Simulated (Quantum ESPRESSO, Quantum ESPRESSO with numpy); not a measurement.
# What limits the mobility in SnI2 (invented, fluorite type)

Estimate the carrier mobilities of SnI2 (invented, fluorite type) from masses, dielectric constants, phonons and deformation potentials. The cell was relaxed beforehand at this level; its volume lies 5.0 % over that of the starting entry.

Method: DFT PBEsol, scalar-relativistic, plane waves, PseudoDojo norm-conserving pseudopotentials, in Quantum ESPRESSO 7.5.

### 1. The structure

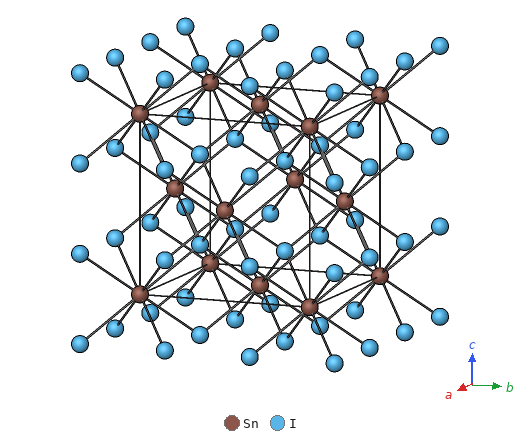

The starting structure, seen slightly off an axis (tin brown, iodine blue). This picture shows the conventional cell, with its axes. Some periodic images of atoms are drawn too.

As a file:

```cif
data_structure
_symmetry_space_group_name_H-M 'Fm-3m'
_symmetry_Int_Tables_number 225
_cell_length_a 7.6901
_cell_length_b 7.6901
_cell_length_c 7.6901
_cell_angle_alpha 90.000
_cell_angle_beta 90.000
_cell_angle_gamma 90.000
_cell_volume 454.78
loop_
_atom_site_label
_atom_site_type_symbol
_atom_site_symmetry_multiplicity
_atom_site_Wyckoff_symbol
_atom_site_fract_x
_atom_site_fract_y
_atom_site_fract_z
_atom_site_occupancy
Sn1 Sn 4 a 0.00000 0.00000 0.00000 1
I1 I 8 c 0.25000 0.75000 0.75000 1
```

### 2. Ground state

The self-consistent density of the unstrained cell, on which its band runs build.

Contents of scf.in:

```
&CONTROL
  calculation = 'scf'
  prefix      = 'x'
  outdir      = './tmp'
  pseudo_dir  = './pseudo'
  tprnfor     = .true.
  tstress     = .true.
/
&SYSTEM
  ibrav       = 0
  nat         = 3
  ntyp        = 2
  ecutwfc     = 72.0
  occupations = 'fixed'
  nbnd        = 16
/
&ELECTRONS
  conv_thr         = 1.0d-12
  mixing_beta      = 0.7
  electron_maxstep = 100
/
ATOMIC_SPECIES
 Sn    118.7100  Sn.upf
 I     126.9045  I.upf
CELL_PARAMETERS angstrom
     0.000000000    3.845065202    3.845065202
     3.845065202    0.000000000    3.845065202
     3.845065202    3.845065202    0.000000000
ATOMIC_POSITIONS crystal
 Sn     0.000000000   0.000000000   0.000000000
 I      0.250000000   0.250000000   0.250000000
 I      0.750000000   0.750000000   0.750000000
K_POINTS automatic
 6 6 6 0 0 0
```

Command:

```console
$ OMP_NUM_THREADS=1 mpirun -n 4 pw.x -nk 4 -in scf.in > scf.out
```

Output:

```text
Program PWSCF v.7.5

     This program is part of the open-source Quantum ESPRESSO suite
     for quantum simulation of materials; please cite
         "P. Giannozzi et al., J. Phys.:Condens. Matter 21 395502 (2009);
         "P. Giannozzi et al., J. Phys.:Condens. Matter 29 465901 (2017);
         "P. Giannozzi et al., J. Chem. Phys. 152 154105 (2020);
     in publications or presentations arising from this work. More details at

     Message from routine setup:
[...]
Total force =     0.000000     Total SCF correction =     0.000000

     Computing stress (Cartesian axis) and pressure

          total   stress  (Ry/bohr**3)                   (kbar)     P=        0.26
   0.00000175  -0.00000000  -0.00000000            0.26       -0.00       -0.00
  -0.00000000   0.00000175  -0.00000000           -0.00        0.26       -0.00
  -0.00000000  -0.00000000   0.00000175           -0.00       -0.00        0.26

     Writing all to output data dir ./tmp/x.save/ :
     XML data file, charge density, pseudopotentials, collected wavefunctions

   JOB DONE.
[key lines of the parts left out:]
!    total energy              =    -209.14837224 Ry
convergence has been achieved in  13 iterations
```

It took 18 s on 4 MPI ranks of Arm Neoverse V1, shared host; peak memory 0.12 GiB.

Numbers from this step:

```yaml
free_energy: -2845.6086 eV
energy_per_atom: -948.5362 eV
volume_per_atom: 37.90 Å³
pressure: 0.02600 GPa
gap_on_the_ground_state_mesh: 1.348 eV
```

At this level the gap is 1.35 eV on the k-mesh of the self-consistent run, which can miss the band edges.

### 3. Curvature at the band edges

The curvature is taken from levels at small steps around each extremum, in 13 directions and at two step lengths.

Contents of bands.in:

```
&CONTROL
  verbosity = 'high'
  calculation = 'bands'
  prefix      = 'x'
  outdir      = './tmp'
  pseudo_dir  = './pseudo'
/
&SYSTEM
  nbnd = 23
  ibrav       = 0
  nat         = 3
  ntyp        = 2
  ecutwfc     = 72.0
  occupations = 'fixed'
/
&ELECTRONS
  diago_full_acc = .true.
  diago_thr_init = 1.0d-9
  conv_thr         = 1.0d-12
  mixing_beta      = 0.7
  electron_maxstep = 100
/
ATOMIC_SPECIES
 Sn    118.7100  Sn.upf
 I     126.9045  I.upf
CELL_PARAMETERS angstrom
     0.000000000    3.845065202    3.845065202
     3.845065202    0.000000000    3.845065202
     3.845065202    3.845065202    0.000000000
ATOMIC_POSITIONS crystal
 Sn     0.000000000   0.000000000   0.000000000
 I      0.250000000   0.250000000   0.250000000
 I      0.750000000   0.750000000   0.750000000
K_POINTS crystal
 159
   0.000000000  0.223004719  0.223004719 1
   0.000000000  0.247483165  0.247483165 1
   0.024478445  0.223004719  0.247483165 1
   0.024478445  0.247483165  0.223004719 1
   0.017308875  0.240313594  0.257622469 1
  -0.017308875  0.240313594  0.223004719 1
   0.017308875  0.257622469  0.240313594 1
  -0.017308875  0.223004719  0.240313594 1
      [... 151 more points cut here ...]
```

Command:

```console
$ OMP_NUM_THREADS=1 mpirun -n 4 pw.x -nk 4 -in bands.in > bands.out
```

Output:

```text
[banner, memory and clock lines left out]
Program PWSCF v.7.5

     Atomic positions and unit cell read from directory:
     ./tmp/x.save/

     Message from routine setup:
     using ibrav=0 with symmetry is DISCOURAGED, use correct ibrav instead

     G-vector sticks info

     bravais-lattice index     =            0
     lattice parameter (alat)  =      10.2758  a.u.
     unit-cell volume          =     767.2515 (a.u.)^3
     number of atoms/cell      =            3
     number of atomic types    =            2
     number of electrons       =        28.00
[...]
k = 0.3154 0.0346-0.0000 (  7909 PWs)   bands (ev):

[...]
7.3828  10.6226  11.3019  11.9064  13.5397  13.5745  14.3025

          k = 0.3154-0.0000 0.0346 (  7909 PWs)   bands (ev):

[...]
7.3828  10.6226  11.3019  11.9064  13.5397  13.5745  14.3025

     [... levels at further points cut ...]
          k =-0.3136-0.3935 0.3136 (  7913 PWs)   bands (ev):

   -16.3959 -16.3957 -16.3957 -16.3937 -16.3937  -7.2154  -7.1170  -1.5985
     2.0123   2.0425   2.1948   2.9498   3.0041   4.5321   7.7214   7.7507
     8.4466  10.8197  11.6317  11.8682  13.6853  13.9594  14.4340

     XML data file, pseudopotentials, collected wavefunctions
```

Elapsed: 86 s, on 4 MPI ranks; peak memory 0.08 GiB.

Numbers from this step:

```
gap                             : 1.306 eV
least direct gap at the extrema : 1.706 eV
```

Principal masses from central differences at 0.008 and 0.03 1/Å; none where several bands meet, where no mass tensor could be fitted or where the gap at the point is too small for a parabola; 0.04 and 0.08 1/Å away from Γ, extrapolated to zero step, since the plane-wave count jumps with k. Band extrema:

| band | point | k1 | k2 | k3 | valleys in the zone | degeneracy | E - E_VBM (eV) | direct gap there (eV) | m1 (m_e) | m2 (m_e) | m3 (m_e) | DOS mass of one valley (m_e) | conductivity mass (m_e) | non-parabolicity (1/eV) |
| --- | --- | --- | --- | --- | --- | --- | --- | --- | --- | --- | --- | --- | --- | --- |
| conduction | Γ-X 0.45 | 0 | 0.223 | 0.223 | 6 | 1 | 1.306 | 2.243 | 0.253 | 0.253 | 0.758 | 0.365 | 0.325 | - |
| valence | X | 0 | 0.5 | 0.5 | 3 | 1 | 0 | 1.706 | 0.269 | 2.49 | 2.49 | 1.19 | 0.665 | - |
| valence | L | 0 | 0 | 0.5 | 4 | 1 | -0.2293 | 3.161 | 0.569 | 0.569 | 2.37 | 0.916 | 0.762 | - |

The refined gap is 1.306 eV, 43 meV under the value on the ground-state mesh, which misses an extremum. Spin–orbit coupling is left out, and with these heavy atoms it can move the edges and change the masses.

### 4. Deformation potentials

Levels of different cells share no zero. Differences between bands need none; single edges are taken against the potential at the nuclei and a deep semicore band.

This step: DFT PBEsol, scalar-relativistic, plane waves, PseudoDojo norm-conserving pseudopotentials (Quantum ESPRESSO with numpy post-processing).

Numbers from this step:

| Quantity | Value |
| --- | --- |
| bulk modulus | 31.4 GPa |
| conduction volume potential | 1.82 eV, from the deepest semicore band |
| valence volume potential | 0.584 eV, from the deepest semicore band |
| C11 | 65 GPa |
| C12 | 14.5 GPa |
| C44 | 2.5 GPa |
| Ξu of the Δ valleys | 2.538 eV, Herring-Vogt Xi_u of that conduction valley |
| effective acoustic potentials | 2.71 eV, electrons, as the scattering model takes them: the volume part, with a shear part where a uniaxial potential or b and d were obtained; below cubic symmetry the r.m.s. over the strain directions that were run, each counted once |
| volume deformation potential of the gap | 1.236 eV, dE_gap/dlnV |
| pressure coefficient of the gap | -39.4 meV/GPa |

Central differences at +-0.01; hydro per unit volume strain; trig: xy = yz = xz; mean over a degenerate set; potential at the nuclei: smooth potential under a Gaussian of 0.2 Å, mean over atoms; neither reference gives absolute potentials. Deformation, by row:

```
strain        band     point  kx (Å⁻¹)  ky (Å⁻¹)  kz (Å⁻¹)  dE/d(strain), from the electrostatic potential at the nuclei (eV)  the same from the deepest semicore band (eV)  lowest branch less the mean (eV)  highest branch less the mean (eV)
 hydro  conduction  Γ-X 0.45     0.364         0         0                                                             -0.037                                          1.82                                 -                                  -
 hydro     valence         X    -0.817         0         0                                                             -1.273                                         0.584                                 -                                  -
    zz  conduction  Γ-X 0.45     0.364         0         0                                                             -0.882                                         0.987                                 -                                  -
    zz  conduction  Γ-X 0.45         0         0     0.364                                                              1.656                                         3.525                                 -                                  -
    zz     valence         X    -0.817         0         0                                                              1.243                                         3.112                                 -                                  -
    zz     valence         X         0         0    -0.817                                                             -6.304                                        -4.435                                 -                                  -
  trig  conduction  Γ-X 0.45     0.364         0         0                                                             -0.031                                         -0.08                                 -                                  -
  trig     valence         X    -0.817         0         0                                                             -0.063                                        -0.113                                 -                                  -
```

One per cent more volume, by uniform scaling, moves the gap of 1.31 eV by +12 meV.

### 5. Zone-centre phonons and dielectric response

Polar scattering is set by the two dielectric constants and the longitudinal optical modes, which linear response at the zone centre gives.

This step: DFT PBEsol, scalar-relativistic, plane waves, PseudoDojo norm-conserving pseudopotentials (Quantum ESPRESSO 7.5).

Contents of ph.in:

```
phonons
&INPUTPH
  prefix = 'x'
  outdir = './tmp'
  fildyn = 'g.dyn'
  tr2_ph = 1.0d-16
  epsil  = .true.
/
0.000000000 0.000000000 0.000000000
```

scf.in is that of step 2.

Command:

```console
$ OMP_NUM_THREADS=1 mpirun -n 4 ph.x -nk 4 -in ph.in > ph.out
```

Output:

```text
[banner, memory and clock lines left out]
Program PHONON v.7.5

     ./tmp/x.save/

     IMPORTANT: XC functional enforced from input :
     Exchange-correlation= PBESOL
                           (   1   4  10   8   0   0   0)
     Any further DFT definition will be discarded
     Please, verify this is what you really want

     G-vector sticks info

     Reading collected, re-writing distributed wavefunctions in ./tmp/

     Number and degeneracy of irreps per q-point
       N         xq(1)         xq(2)         xq(3)   N irreps
[...]
freq (    1) =      -0.041858 [THz] =      -1.396241 [cm-1]
     freq (    2) =      -0.041858 [THz] =      -1.396241 [cm-1]
     freq (    3) =      -0.041858 [THz] =      -1.396241 [cm-1]
[...]
freq (    8) =       2.690552 [THz] =      89.747161 [cm-1]
     freq (    9) =       2.690552 [THz] =      89.747161 [cm-1]
 **************************************************************************

     Mode symmetry, O_h (m-3m)  point group:

     freq (   1-   3) =         -1.4  [cm-1]   --> T_1u G_15  G_4- I
     freq (   4-   6) =         39.5  [cm-1]   --> T_1u G_15  G_4- I
     freq (   7-   9) =         89.7  [cm-1]   --> T_2g G_25' G_5+ R
```

Run time: 6.5 min. Hardware: 4 MPI ranks; peak memory 0.23 GiB.

ε∞:

```
8.86 0.00 0.00
0.00 8.86 0.00
0.00 0.00 8.86
```

Born charge (rows field, columns displacement), before the sum rule (e), principal values of the symmetric part by kind of site:

| atom | atoms with these values | low | middle | high | mean |
| --- | --- | --- | --- | --- | --- |
| Sn1 | 1 | 4.45 | 4.45 | 4.45 | 4.45 |
| I2 | 2 | -2.23 | -2.23 | -2.23 | -2.23 |

In full for Sn1:

```
4.45 0.00 0.00
0.00 4.45 0.00
0.00 0.00 4.45
```

Normalised displacements of the dynamical-matrix file; no sum rule. The modes at Γ (shares of kinetic energy by element, %):

| mode | frequency (cm⁻¹) | symmetry | Sn % | I % |
| --- | --- | --- | --- | --- |
| 1 | -1.4 | T_1u G_15 G_4- I | 32 | 68 |
| 2 | -1.4 | T_1u G_15 G_4- I | 32 | 68 |
| 3 | -1.4 | T_1u G_15 G_4- I | 32 | 68 |
| 4 | 39.5 | T_1u G_15 G_4- I | 68 | 32 |
| 5 | 39.5 | T_1u G_15 G_4- I | 68 | 32 |
| 6 | 39.5 | T_1u G_15 G_4- I | 68 | 32 |
| 7 | 89.7 | T_2g G_25' G_5+ R | 0 | 100 |
| 8 | 89.7 | T_2g G_25' G_5+ R | 0 | 100 |
| 9 | 89.7 | T_2g G_25' G_5+ R | 0 | 100 |

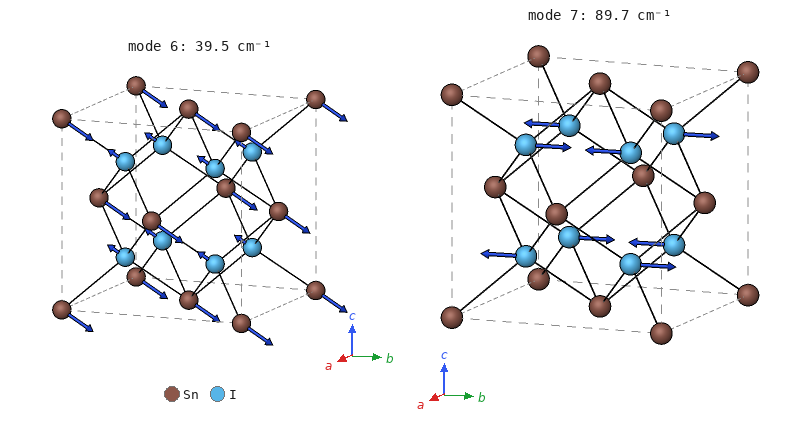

Displacement patterns of modes 6 and 7 at Γ; arrows are exaggerated. Some periodic images of atoms are drawn too.

### 6. dynmat.x

The dynamical matrix is diagonalised with the sum rule, and the modes' dipoles give the ionic part of the static constant.

Contents of dynmat.in:

```
&INPUT
  fildyn = 'g.dyn'
  asr    = 'simple'
  fileig = 'dynmat.eig'
  lperm  = .true.
/
```

Command:

```console
$ dynmat.x -in dynmat.in > dynmat.out
```

Output:

```text
[banner, memory and clock lines left out]
Program DYNMAT v.7.5

     Reading Dynamical Matrix from file g.dyn
     ...Force constants read
     ...epsilon and Z* read
     A direction for q was not specified:TO-LO splitting will be absent

     Polarizability (A^3 units)
     multiply by 0.276163 for Clausius-Mossotti correction
        71.142267    0.000000    0.000000
         0.000000   71.142267    0.000000
        -0.000000    0.000000   71.142267

     IR activities are in (D/A)^2/amu units

# mode   [cm-1]    [THz]      IR
    1     -0.00   -0.0000    0.0000
[...]
... with zone-center polar mode contributions
[...]
0.000000   76.597077    0.000000
         0.000000    0.000000   76.597077

00    -0.000000   0.000000   )
 (  0.000000   0.000000    -0.000000   0.000000    -0.707107   0.000000   )
 ( -0.000000   0.000000     0.000000   0.000000     0.707107   0.000000   )
     freq (    9) =       2.689947 [THz] =      89.726965 [cm-1]
 ( -0.000000   0.000000    -0.000000   0.000000     0.000000   0.000000   )
 (  0.004650   0.000000    -0.707091   0.000000    -0.000000   0.000000   )
 ( -0.004650   0.000000     0.707091   0.000000    -0.000000   0.000000   )
 **************************************************************************
```

Wall time 0.46 s (1 thread); peak memory 0.22 GiB.

Unit eigenvectors of the mass-weighted matrix after the sum rule; no LO-TO term. Modes at Γ, with each element's share of the kinetic energy:

```
mode  frequency (cm⁻¹)           symmetry  Sn %  I %
   1               0.0   T_1u G_15 G_4- I    32   68
   2               0.0   T_1u G_15 G_4- I    32   68
   3               0.0   T_1u G_15 G_4- I    32   68
   4              39.6   T_1u G_15 G_4- I    68   32
   5              39.6   T_1u G_15 G_4- I    68   32
   6              39.6   T_1u G_15 G_4- I    68   32
   7              89.7  T_2g G_25' G_5+ R     0  100
   8              89.7  T_2g G_25' G_5+ R     0  100
   9              89.7  T_2g G_25' G_5+ R     0  100
```

Each mode apart, no LO-TO term. Infrared lines, with heights relative to the strongest:

```csv
position (cm⁻¹),lines merged,label,"IR intensity, relative"
40,3,T_1u G_15 G_4- I,100
90,3,T_2g G_25' G_5+ R,0.0
```

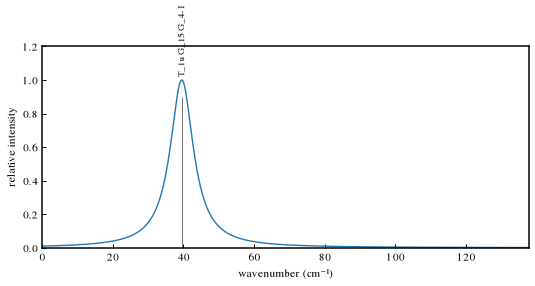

The infrared spectrum, broadened with Lorentzians of width 8 cm⁻¹; bars mark the lines.

ε₀ (ions relaxed, fixed cell):

```
76.60  0.00  0.00
 0.00 76.60  0.00
 0.00  0.00 76.60
```

### 7. Zone-centre modes with the field of longitudinal waves

Contents of dynmat.in:

```
&INPUT
  fildyn = 'g.dyn'
  asr    = 'simple'
  fileig = 'dynmat.eig'
  q(1)   = 1.0
  q(2)   = 0.0
  q(3)   = 0.0
/
```

Command:

```console
$ dynmat.x -in dynmat.in > dynmat.out
```

Output:

```text
[banner, memory and clock lines left out]
Program DYNMAT v.7.5

     Reading Dynamical Matrix from file g.dyn
     ...Force constants read
     ...epsilon and Z* read

     Polarizability (A^3 units)
     multiply by 0.276163 for Clausius-Mossotti correction
        71.142267    0.000000    0.000000
         0.000000   71.142267    0.000000
        -0.000000    0.000000   71.142267

     IR activities are in (D/A)^2/amu units

# mode   [cm-1]    [THz]      IR
    1     -0.00   -0.0000    0.0000
    2     -0.00   -0.0000    0.0000
    3      0.00    0.0000    0.0000
[...]
freq (    7) =       2.689947 [THz] =      89.726965 [cm-1]
 ( -0.000000   0.000000     0.000000   0.000000     0.000000   0.000000   )
 ( -0.700180   0.000000    -0.096531   0.000000     0.020739   0.000000   )
 (  0.700180   0.000000     0.096531   0.000000    -0.020739   0.000000   )
     freq (    8) =       2.689947 [THz] =      89.726965 [cm-1]
[...]
freq (    9) =       3.487464 [THz] =     116.329267 [cm-1]
[...]
( -0.390099   0.000000    -0.000000   0.000000     0.000000   0.000000   )
 ( -0.390099   0.000000     0.000000   0.000000     0.000000   0.000000   )
 **************************************************************************
```

Wall time 0.46 s (1 thread); peak memory 0.22 GiB.

[end of part 1 of 2]

[Launcher and loader lines and one remark on files are left out of these logs.]

[Logs are printed without paths, hosts, clocks, repeated set-up lines and the standing remarks that a program may print on its own settings, such as how far it seeks lower states.]

[Hosts, paths, dates, database ids (printed as entryN), source tags and the programs' standing remarks are cut or masked in the printed files.]
